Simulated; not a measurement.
# Molecular dynamics, with input and output: CH₄SSi (part 1 of 4)

CH₄SSi, computed with RKS PBE/def2-mTZVP.

It belongs to a series of runs on one base structure; here: dynamics from the highest image of the converged band.

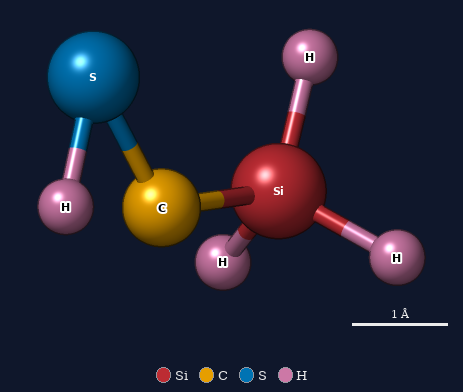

Fig. 1: The starting structure (ball-and-stick view, seen at a tilt). Bond lengths as drawn: C–S 1.74 Å, C–Si 1.89 Å, H–S 1.44 Å and H–Si 1.50 to 1.51 Å.

Input file
```yaml
crystal:
  periodic: [false, false, false]
  atoms:
    - { symbol: Si, position_ang: [-0.847758, 0.280647, -0.350009] }
    - { symbol: C, position_ang: [0.885792, -0.409544, -0.058345] }
    - { symbol: S, position_ang: [1.657732, -0.355921, 1.495974] }
    - { symbol: H, position_ang: [-1.668644, -0.855883, -0.879445] }
    - { symbol: H, position_ang: [-0.71238, 1.313404, -1.427496] }
    - { symbol: H, position_ang: [-1.53375, 0.886015, 0.849112] }
    - { symbol: H, position_ang: [2.280209, -0.926817, 0.32451] }
basis:
  gaussian: { orbitals: def2-mTZVP }
hamiltonian:
  xc: pbe
md:
  timestep: 0.5
  n_steps: 200
  ensemble: nve
  temperature: 300.0
  initial_velocities: maxwell_boltzmann
  seed: 11230
```

Machine: 2 threads of AMD EPYC (Zen 5), 16 GiB of memory available, shared host.

Run as:
```bash
dft run input.yaml --threads 2 --pin off --max-ram 3072MiB --backend cpu --events-out ev --progress --plain --runs-dir out
```

Output
```
Engine: dft, x86_64-unknown-linux-gnu
Functional definition: PBE
  parameter kappa = 0.804
  parameter beta = 0.06672455060314922
  exchange = pbe_x(kappa = kappa, mu = beta*pi^2/3)
  correlation = pbe_c(beta = beta)
800 factors; their error is unknown
mean field evaluation 1: about -19789.4174 eV, gradient 6.7e1 eV
mean field evaluation 2: about -19729.5452 eV, gradient 1.3e2 eV
mean field evaluation 4: about -19800.5233 eV, gradient 1.2e1 eV
mean field evaluation 8: about -19800.9122 eV, gradient 9.7e-2 eV
mean field evaluation 16: about -19800.8906 eV, gradient 1.0e-4 eV
mean field -19800.89060984 eV, -727.6693083860 hartree, gradient 1.0e-5 eV, S^2 0.000000; 0 other end points of the search recorded, 0 dependent functions left out
the calculation of the forces begins
reference -19800.89064730 eV, -727.6693097625 hartree; 20, 20 occupied and 55, 55 virtual orbitals, 800 factors
md step     0: t =     0.00 fs  T =   300.0 K  F+E_penalty+E_count = -19800.89060984 eV  E_kin = 0.193890 eV  conserved = -19800.69671985 eV  (29 SCF iters)
these checks for a lower state are left out or cut short: starts, cluster_reference, orbital_swaps, neighbouring_geometries, increment
800 factors; their error is unknown
mean field -19800.88989627 eV, -727.6692821629 hartree, gradient 2.3e-5 eV, S^2 0.000000; 0 other end points of the search recorded, 0 dependent functions left out
the calculation of the forces begins
reference -19800.88993378 eV, -727.6692835413 hartree; 20, 20 occupied and 55, 55 virtual orbitals, 800 factors
md step     1: t =     0.50 fs  T =   298.9 K  F+E_penalty+E_count = -19800.88989627 eV  E_kin = 0.193190 eV  conserved = -19800.69670611 eV  (30 SCF iters)
[... from here on the SCF iterations and repeated set-up lines of each step are left out, up to the last step ...]
md step     2: t =     1.00 fs  T =   296.1 K  F+E_penalty+E_count = -19800.88799836 eV  E_kin = 0.191339 eV  conserved = -19800.69665981 eV  (30 SCF iters)
md step     3: t =     1.50 fs  T =   292.6 K  F+E_penalty+E_count = -19800.88566788 eV  E_kin = 0.189081 eV  conserved = -19800.69658689 eV  (30 SCF iters)
md step     4: t =     2.00 fs  T =   290.3 K  F+E_penalty+E_count = -19800.88408526 eV  E_kin = 0.187591 eV  conserved = -19800.69649441 eV  (30 SCF iters)
md step     5: t =     2.50 fs  T =   291.4 K  F+E_penalty+E_count = -19800.88474951 eV  E_kin = 0.188360 eV  conserved = -19800.69638959 eV  (30 SCF iters)
md step     6: t =     3.00 fs  T =   298.8 K  F+E_penalty+E_count = -19800.88936489 eV  E_kin = 0.193085 eV  conserved = -19800.69627970 eV  (30 SCF iters)
md step     7: t =     3.50 fs  T =   315.0 K  F+E_penalty+E_count = -19800.89973120 eV  E_kin = 0.203559 eV  conserved = -19800.69617178 eV  (30 SCF iters)
md step     8: t =     4.00 fs  T =   342.8 K  F+E_penalty+E_count = -19800.91763767 eV  E_kin = 0.221564 eV  conserved = -19800.69607389 eV  (30 SCF iters)
md step     9: t =     4.50 fs  T =   384.9 K  F+E_penalty+E_count = -19800.94474828 eV  E_kin = 0.248752 eV  conserved = -19800.69599591 eV  (30 SCF iters)
md step    10: t =     5.00 fs  T =   443.3 K  F+E_penalty+E_count = -19800.98246397 eV  E_kin = 0.286513 eV  conserved = -19800.69595057 eV  (30 SCF iters)
md step    11: t =     5.50 fs  T =   519.6 K  F+E_penalty+E_count = -19801.03175067 eV  E_kin = 0.335798 eV  conserved = -19800.69595284 eV  (30 SCF iters)
md step    12: t =     6.00 fs  T =   614.2 K  F+E_penalty+E_count = -19801.09294209 eV  E_kin = 0.396927 eV  conserved = -19800.69601542 eV  (29 SCF iters)
md step    13: t =     6.50 fs  T =   726.3 K  F+E_penalty+E_count = -19801.16556784 eV  E_kin = 0.469425 eV  conserved = -19800.69614294 eV  (30 SCF iters)
md step    14: t =     7.00 fs  T =   854.0 K  F+E_penalty+E_count = -19801.24828475 eV  E_kin = 0.551959 eV  conserved = -19800.69632604 eV  (30 SCF iters)
md step    15: t =     7.50 fs  T =   994.0 K  F+E_penalty+E_count = -19801.33897924 eV  E_kin = 0.642436 eV  conserved = -19800.69654346 eV  (30 SCF iters)
md step    16: t =     8.00 fs  T =  1142.3 K  F+E_penalty+E_count = -19801.43501471 eV  E_kin = 0.738240 eV  conserved = -19800.69677421 eV  (30 SCF iters)
md step    17: t =     8.50 fs  T =  1294.2 K  F+E_penalty+E_count = -19801.53347456 eV  E_kin = 0.836462 eV  conserved = -19800.69701257 eV  (29 SCF iters)
md step    18: t =     9.00 fs  T =  1445.1 K  F+E_penalty+E_count = -19801.63121626 eV  E_kin = 0.933944 eV  conserved = -19800.69727235 eV  (29 SCF iters)
md step    19: t =     9.50 fs  T =  1589.2 K  F+E_penalty+E_count = -19801.72469893 eV  E_kin = 1.027128 eV  conserved = -19800.69757126 eV  (28 SCF iters)
md step    20: t =    10.00 fs  T =  1720.4 K  F+E_penalty+E_count = -19801.80979838 eV  E_kin = 1.111894 eV  conserved = -19800.69790471 eV  (29 SCF iters)
md step    21: t =    10.50 fs  T =  1831.5 K  F+E_penalty+E_count = -19801.88194278 eV  E_kin = 1.183711 eV  conserved = -19800.69823160 eV  (29 SCF iters)
md step    22: t =    11.00 fs  T =  1915.9 K  F+E_penalty+E_count = -19801.93673096 eV  E_kin = 1.238244 eV  conserved = -19800.69848690 eV  (29 SCF iters)
md step    23: t =    11.50 fs  T =  1968.5 K  F+E_penalty+E_count = -19801.97083670 eV  E_kin = 1.272222 eV  conserved = -19800.69861482 eV  (29 SCF iters)
md step    24: t =    12.00 fs  T =  1986.9 K  F+E_penalty+E_count = -19801.98275889 eV  E_kin = 1.284164 eV  conserved = -19800.69859439 eV  (29 SCF iters)
md step    25: t =    12.50 fs  T =  1972.2 K  F+E_penalty+E_count = -19801.97307368 eV  E_kin = 1.274630 eV  conserved = -19800.69844407 eV  (29 SCF iters)
md step    26: t =    13.00 fs  T =  1927.8 K  F+E_penalty+E_count = -19801.94413814 eV  E_kin = 1.245930 eV  conserved = -19800.69820822 eV  (29 SCF iters)
md step    27: t =    13.50 fs  T =  1859.1 K  F+E_penalty+E_count = -19801.89944823 eV  E_kin = 1.201512 eV  conserved = -19800.69793585 eV  (29 SCF iters)
md step    28: t =    14.00 fs  T =  1772.0 K  F+E_penalty+E_count = -19801.84293864 eV  E_kin = 1.145272 eV  conserved = -19800.69766666 eV  (29 SCF iters)
md step    29: t =    14.50 fs  T =  1672.6 K  F+E_penalty+E_count = -19801.77842681 eV  E_kin = 1.081002 eV  conserved = -19800.69742497 eV  (29 SCF iters)
md step    30: t =    15.00 fs  T =  1565.9 K  F+E_penalty+E_count = -19801.70927944 eV  E_kin = 1.012058 eV  conserved = -19800.69722172 eV  (29 SCF iters)
md step    31: t =    15.50 fs  T =  1456.3 K  F+E_penalty+E_count = -19801.63827875 eV  E_kin = 0.941221 eV  conserved = -19800.69705783 eV  (29 SCF iters)
md step    32: t =    16.00 fs  T =  1347.2 K  F+E_penalty+E_count = -19801.56762647 eV  E_kin = 0.870697 eV  conserved = -19800.69692969 eV  (29 SCF iters)
md step    33: t =    16.50 fs  T =  1241.2 K  F+E_penalty+E_count = -19801.49901278 eV  E_kin = 0.802181 eV  conserved = -19800.69683207 eV  (29 SCF iters)
md step    34: t =    17.00 fs  T =  1140.2 K  F+E_penalty+E_count = -19801.43370232 eV  E_kin = 0.736942 eV  conserved = -19800.69676000 eV  (30 SCF iters)
md step    35: t =    17.50 fs  T =  1045.8 K  F+E_penalty+E_count = -19801.37261181 eV  E_kin = 0.675902 eV  conserved = -19800.69670974 eV  (30 SCF iters)
md step    36: t =    18.00 fs  T =   958.8 K  F+E_penalty+E_count = -19801.31636777 eV  E_kin = 0.619690 eV  conserved = -19800.69667791 eV  (30 SCF iters)
md step    37: t =    18.50 fs  T =   879.9 K  F+E_penalty+E_count = -19801.26534948 eV  E_kin = 0.568687 eV  conserved = -19800.69666260 eV  (30 SCF iters)
md step    38: t =    19.00 fs  T =   809.3 K  F+E_penalty+E_count = -19801.21971871 eV  E_kin = 0.523057 eV  conserved = -19800.69666157 eV  (30 SCF iters)
md step    39: t =    19.50 fs  T =   747.0 K  F+E_penalty+E_count = -19801.17944900 eV  E_kin = 0.482776 eV  conserved = -19800.69667255 eV  (30 SCF iters)
md step    40: t =    20.00 fs  T =   692.7 K  F+E_penalty+E_count = -19801.14435735 eV  E_kin = 0.447665 eV  conserved = -19800.69669251 eV  (30 SCF iters)
md step    41: t =    20.50 fs  T =   645.9 K  F+E_penalty+E_count = -19801.11414550 eV  E_kin = 0.417427 eV  conserved = -19800.69671814 eV  (30 SCF iters)
md step    42: t =    21.00 fs  T =   606.1 K  F+E_penalty+E_count = -19801.08845092 eV  E_kin = 0.391706 eV  conserved = -19800.69674516 eV  (30 SCF iters)
md step    43: t =    21.50 fs  T =   572.7 K  F+E_penalty+E_count = -19801.06691033 eV  E_kin = 0.370141 eV  conserved = -19800.69676894 eV  (30 SCF iters)
md step    44: t =    22.00 fs  T =   545.3 K  F+E_penalty+E_count = -19801.04923187 eV  E_kin = 0.352447 eV  conserved = -19800.69678465 eV  (30 SCF iters)
md step    45: t =    22.50 fs  T =   523.7 K  F+E_penalty+E_count = -19801.03527161 eV  E_kin = 0.338484 eV  conserved = -19800.69678740 eV  (30 SCF iters)
md step    46: t =    23.00 fs  T =   508.0 K  F+E_penalty+E_count = -19801.02510805 eV  E_kin = 0.328334 eV  conserved = -19800.69677362 eV  (30 SCF iters)
md step    47: t =    23.50 fs  T =   498.8 K  F+E_penalty+E_count = -19801.01910236 eV  E_kin = 0.322361 eV  conserved = -19800.69674134 eV  (29 SCF iters)
md step    48: t =    24.00 fs  T =   497.0 K  F+E_penalty+E_count = -19801.01793380 eV  E_kin = 0.321243 eV  conserved = -19800.69669068 eV  (29 SCF iters)
md step    49: t =    24.50 fs  T =   504.4 K  F+E_penalty+E_count = -19801.02259974 eV  E_kin = 0.325975 eV  conserved = -19800.69662469 eV  (29 SCF iters)
md step    50: t =    25.00 fs  T =   522.7 K  F+E_penalty+E_count = -19801.03437268 eV  E_kin = 0.337824 eV  conserved = -19800.69654881 eV  (29 SCF iters)
md step    51: t =    25.50 fs  T =   554.3 K  F+E_penalty+E_count = -19801.05471783 eV  E_kin = 0.358249 eV  conserved = -19800.69646871 eV  (28 SCF iters)
md step    52: t =    26.00 fs  T =   601.6 K  F+E_penalty+E_count = -19801.08518978 eV  E_kin = 0.388799 eV  conserved = -19800.69639045 eV  (29 SCF iters)
md step    53: t =    26.50 fs  T =   666.9 K  F+E_penalty+E_count = -19801.12731867 eV  E_kin = 0.430999 eV  conserved = -19800.69631967 eV  (29 SCF iters)
md step    54: t =    27.00 fs  T =   752.3 K  F+E_penalty+E_count = -19801.18248456 eV  E_kin = 0.486219 eV  conserved = -19800.69626526 eV  (28 SCF iters)
md step    55: t =    27.50 fs  T =   859.5 K  F+E_penalty+E_count = -19801.25172934 eV  E_kin = 0.555482 eV  conserved = -19800.69624717 eV  (28 SCF iters)
md step    56: t =    28.00 fs  T =   988.9 K  F+E_penalty+E_count = -19801.33541212 eV  E_kin = 0.639109 eV  conserved = -19800.69630312 eV  (28 SCF iters)
md step    57: t =    28.50 fs  T =  1139.0 K  F+E_penalty+E_count = -19801.43264066 eV  E_kin = 0.736157 eV  conserved = -19800.69648381 eV  (28 SCF iters)
md step    58: t =    29.00 fs  T =  1305.5 K  F+E_penalty+E_count = -19801.54056790 eV  E_kin = 0.843737 eV  conserved = -19800.69683087 eV  (29 SCF iters)
md step    59: t =    29.50 fs  T =  1480.0 K  F+E_penalty+E_count = -19801.65387587 eV  E_kin = 0.956533 eV  conserved = -19800.69734320 eV  (28 SCF iters)
md step    60: t =    30.00 fs  T =  1650.8 K  F+E_penalty+E_count = -19801.76489098 eV  E_kin = 1.066934 eV  conserved = -19800.69795684 eV  (27 SCF iters)
md step    61: t =    30.50 fs  T =  1804.1 K  F+E_penalty+E_count = -19801.86457208 eV  E_kin = 1.166013 eV  conserved = -19800.69855912 eV  (28 SCF iters)
md step    62: t =    31.00 fs  T =  1926.5 K  F+E_penalty+E_count = -19801.94415702 eV  E_kin = 1.245127 eV  conserved = -19800.69903045 eV  (28 SCF iters)
md step    63: t =    31.50 fs  T =  2007.7 K  F+E_penalty+E_count = -19801.99687180 eV  E_kin = 1.297583 eV  conserved = -19800.69928919 eV  (28 SCF iters)
md step    64: t =    32.00 fs  T =  2042.0 K  F+E_penalty+E_count = -19802.01907979 eV  E_kin = 1.319765 eV  conserved = -19800.69931510 eV  (27 SCF iters)
md step    65: t =    32.50 fs  T =  2029.1 K  F+E_penalty+E_count = -19802.01056646 eV  E_kin = 1.311426 eV  conserved = -19800.69914039 eV  (29 SCF iters)
md step    66: t =    33.00 fs  T =  1973.2 K  F+E_penalty+E_count = -19801.97407564 eV  E_kin = 1.275250 eV  conserved = -19800.69882541 eV  (29 SCF iters)
md step    67: t =    33.50 fs  T =  1881.5 K  F+E_penalty+E_count = -19801.91443807 eV  E_kin = 1.216004 eV  conserved = -19800.69843408 eV  (28 SCF iters)
md step    68: t =    34.00 fs  T =  1763.3 K  F+E_penalty+E_count = -19801.83763845 eV  E_kin = 1.139619 eV  conserved = -19800.69801911 eV  (29 SCF iters)
md step    69: t =    34.50 fs  T =  1628.4 K  F+E_penalty+E_count = -19801.75004023 eV  E_kin = 1.052424 eV  conserved = -19800.69761605 eV  (29 SCF iters)
md step    70: t =    35.00 fs  T =  1486.3 K  F+E_penalty+E_count = -19801.65784956 eV  E_kin = 0.960605 eV  conserved = -19800.69724480 eV  (29 SCF iters)
md step    71: t =    35.50 fs  T =  1346.0 K  F+E_penalty+E_count = -19801.56680367 eV  E_kin = 0.869889 eV  conserved = -19800.69691424 eV  (30 SCF iters)
md step    72: t =    36.00 fs  T =  1215.2 K  F+E_penalty+E_count = -19801.48202167 eV  E_kin = 0.785395 eV  conserved = -19800.69662666 eV  (30 SCF iters)
md step    73: t =    36.50 fs  T =  1101.0 K  F+E_penalty+E_count = -19801.40794571 eV  E_kin = 0.711561 eV  conserved = -19800.69638447 eV  (30 SCF iters)
md step    74: t =    37.00 fs  T =  1009.0 K  F+E_penalty+E_count = -19801.34829138 eV  E_kin = 0.652098 eV  conserved = -19800.69619382 eV  (29 SCF iters)
md step    75: t =    37.50 fs  T =   943.6 K  F+E_penalty+E_count = -19801.30593956 eV  E_kin = 0.609869 eV  conserved = -19800.69607083 eV  (29 SCF iters)
md step    76: t =    38.00 fs  T =   907.7 K  F+E_penalty+E_count = -19801.28269379 eV  E_kin = 0.586648 eV  conserved = -19800.69604541 eV  (29 SCF iters)
md step    77: t =    38.50 fs  T =   901.6 K  F+E_penalty+E_count = -19801.27885027 eV  E_kin = 0.582687 eV  conserved = -19800.69616280 eV  (29 SCF iters)
md step    78: t =    39.00 fs  T =   922.3 K  F+E_penalty+E_count = -19801.29256655 eV  E_kin = 0.596087 eV  conserved = -19800.69647912 eV  (29 SCF iters)
md step    79: t =    39.50 fs  T =   962.5 K  F+E_penalty+E_count = -19801.31909849 eV  E_kin = 0.622048 eV  conserved = -19800.69705005 eV  (31 SCF iters)
md step    80: t =    40.00 fs  T =  1009.1 K  F+E_penalty+E_count = -19801.35008320 eV  E_kin = 0.652172 eV  conserved = -19800.69791082 eV  (29 SCF iters)
md step    81: t =    40.50 fs  T =  1043.1 K  F+E_penalty+E_count = -19801.37320508 eV  E_kin = 0.674168 eV  conserved = -19800.69903725 eV  (29 SCF iters)
md step    82: t =    41.00 fs  T =  1040.7 K  F+E_penalty+E_count = -19801.37289134 eV  E_kin = 0.672623 eV  conserved = -19800.70026808 eV  (29 SCF iters)
md step    83: t =    41.50 fs  T =   977.9 K  F+E_penalty+E_count = -19801.33319923 eV  E_kin = 0.632001 eV  conserved = -19800.70119823 eV  (30 SCF iters)
md step    84: t =    42.00 fs  T =   840.4 K  F+E_penalty+E_count = -19801.24428991 eV  E_kin = 0.543141 eV  conserved = -19800.70114846 eV  (30 SCF iters)
md step    85: t =    42.50 fs  T =   639.0 K  F+E_penalty+E_count = -19801.11245096 eV  E_kin = 0.413004 eV  conserved = -19800.69944690 eV  (30 SCF iters)
md step    86: t =    43.00 fs  T =   421.7 K  F+E_penalty+E_count = -19800.96879430 eV  E_kin = 0.272572 eV  conserved = -19800.69622181 eV  (30 SCF iters)
md step    87: t =    43.50 fs  T =   266.4 K  F+E_penalty+E_count = -19800.86527551 eV  E_kin = 0.172188 eV  conserved = -19800.69308783 eV  (30 SCF iters)
md step    88: t =    44.00 fs  T =   243.7 K  F+E_penalty+E_count = -19800.84983584 eV  E_kin = 0.157513 eV  conserved = -19800.69232244 eV  (30 SCF iters)
md step    89: t =    44.50 fs  T =   370.2 K  F+E_penalty+E_count = -19800.93388173 eV  E_kin = 0.239277 eV  conserved = -19800.69460507 eV  (29 SCF iters)
md step    90: t =    45.00 fs  T =   595.3 K  F+E_penalty+E_count = -19801.08294361 eV  E_kin = 0.384733 eV  conserved = -19800.69821057 eV  (30 SCF iters)
md step    91: t =    45.50 fs  T =   835.7 K  F+E_penalty+E_count = -19801.24101285 eV  E_kin = 0.540117 eV  conserved = -19800.70089546 eV  (30 SCF iters)
md step    92: t =    46.00 fs  T =  1023.7 K  F+E_penalty+E_count = -19801.36335361 eV  E_kin = 0.661602 eV  conserved = -19800.70175158 eV  (30 SCF iters)
md step    93: t =    46.50 fs  T =  1130.1 K  F+E_penalty+E_count = -19801.43154236 eV  E_kin = 0.730363 eV  conserved = -19800.70117892 eV  (29 SCF iters)
md step    94: t =    47.00 fs  T =  1159.4 K  F+E_penalty+E_count = -19801.44931995 eV  E_kin = 0.749351 eV  conserved = -19800.69996888 eV  (29 SCF iters)
md step    95: t =    47.50 fs  T =  1133.8 K  F+E_penalty+E_count = -19801.43150464 eV  E_kin = 0.732790 eV  conserved = -19800.69871478 eV  (29 SCF iters)
md step    96: t =    48.00 fs  T =  1078.9 K  F+E_penalty+E_count = -19801.39497018 eV  E_kin = 0.697270 eV  conserved = -19800.69769980 eV  (29 SCF iters)
md step    97: t =    48.50 fs  T =  1016.5 K  F+E_penalty+E_count = -19801.35396512 eV  E_kin = 0.656975 eV  conserved = -19800.69699038 eV  (29 SCF iters)
md step    98: t =    49.00 fs  T =   962.6 K  F+E_penalty+E_count = -19801.31870598 eV  E_kin = 0.622156 eV  conserved = -19800.69654956 eV  (29 SCF iters)
md step    99: t =    49.50 fs  T =   927.3 K  F+E_penalty+E_count = -19801.29564601 eV  E_kin = 0.599335 eV  conserved = -19800.69631081 eV  (30 SCF iters)
md step   100: t =    50.00 fs  T =   916.1 K  F+E_penalty+E_count = -19801.28830623 eV  E_kin = 0.592094 eV  conserved = -19800.69621238 eV  (29 SCF iters)
md step   101: t =    50.50 fs  T =   931.3 K  F+E_penalty+E_count = -19801.29811811 eV  E_kin = 0.601910 eV  conserved = -19800.69620800 eV  (30 SCF iters)
md step   102: t =    51.00 fs  T =   972.9 K  F+E_penalty+E_count = -19801.32507557 eV  E_kin = 0.628807 eV  conserved = -19800.69626824 eV  (29 SCF iters)
md step   103: t =    51.50 fs  T =  1039.4 K  F+E_penalty+E_count = -19801.36816529 eV  E_kin = 0.671789 eV  conserved = -19800.69637614 eV  (29 SCF iters)
md step   104: t =    52.00 fs  T =  1128.1 K  F+E_penalty+E_count = -19801.42561917 eV  E_kin = 0.729095 eV  conserved = -19800.69652424 eV  (30 SCF iters)
md step   105: t =    52.50 fs  T =  1235.2 K  F+E_penalty+E_count = -19801.49503630 eV  E_kin = 0.798326 eV  conserved = -19800.69671058 eV  (30 SCF iters)
md step   106: t =    53.00 fs  T =  1356.2 K  F+E_penalty+E_count = -19801.57342070 eV  E_kin = 0.876483 eV  conserved = -19800.69693733 eV  (30 SCF iters)
md step   107: t =    53.50 fs  T =  1485.3 K  F+E_penalty+E_count = -19801.65716321 eV  E_kin = 0.959955 eV  conserved = -19800.69720859 eV  (29 SCF iters)
```

Run time: the PBE/def2-mTZVP dynamics run behind this (7 atoms in its input) took 64 s of wall time on 2 threads of AMD EPYC 9R45 (Zen 5). The machine was shared, and the program was a development build.
